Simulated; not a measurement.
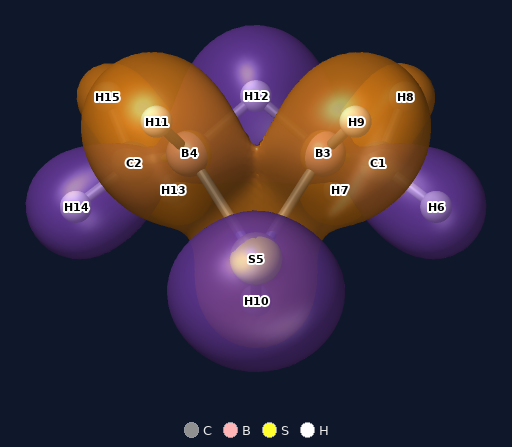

Figure 1: C$_{2}$H$_{10}$B$_{2}$S. The HOMO−1 at ±0.06 Å⁻³ᐟ² (orange and purple are the two phases), seen from one side.

Geometry: PBE0-D3(BJ)/def2-SVP.

Computed with isolated molecule in a Gaussian basis; Kohn-Sham density functional theory, functional PBE0.

The calculation's input:

```
crystal:
  periodic: [false, false, false]
  atoms:
    - {symbol: C, position_ang: [-0.313304, -0.025548, 1.237426]}
    - {symbol: C, position_ang: [-1.968096, 1.970561, -1.352061]}
    - {symbol: B, position_ang: [0.367476, 0.246680, -0.169953]}
    - {symbol: B, position_ang: [-0.532827, 1.332689, -1.578786]}
    - {symbol: S, position_ang: [0.905402, 2.080797, -0.510539]}
    - {symbol: H, position_ang: [0.431934, 0.047812, 2.045401]}
    - {symbol: H, position_ang: [-1.133497, 0.671499, 1.473123]}
    - {symbol: H, position_ang: [-0.726014, -1.046420, 1.276763]}
    - {symbol: H, position_ang: [1.248046, -0.470592, -0.586154]}
    - {symbol: H, position_ang: [0.132923, 2.666726, 0.434769]}
    - {symbol: H, position_ang: [-0.098625, 1.153899, -2.693511]}
    - {symbol: H, position_ang: [-0.561244, 0.082502, -1.113677]}
    - {symbol: H, position_ang: [-2.261296, 2.031851, -0.291674]}
    - {symbol: H, position_ang: [-2.006363, 2.989062, -1.770125]}
    - {symbol: H, position_ang: [-2.739818, 1.382789, -1.874578]}
basis:
  gaussian: {orbitals: def2-SVPD}
hamiltonian: {xc: {name: PBE0}}
output: {forces: true, orbitals: {seedname: orbitals}}
```

Command:

```sh
dft run input.yaml --threads 2 --pin off --max-ram 4350MiB --events-out events.jsonl --progress --plain --runs-dir runs
```

What is the character of this orbital?

Its weight (Hirshfeld) is mainly on S5 (about 25 %), B4 (about 15 %), B3 (about 15 %), H9 (about 10 %), H11 (about 10 %) and H12 (about 10 %). Its energy is −8.96 eV.

Time and hardware: the run behind this (15 atoms in its input) took 9.6 s of wall time on 2 threads of AMD EPYC 7R43 (Zen 3). The host was shared, so the time is rough. The program was a development build.
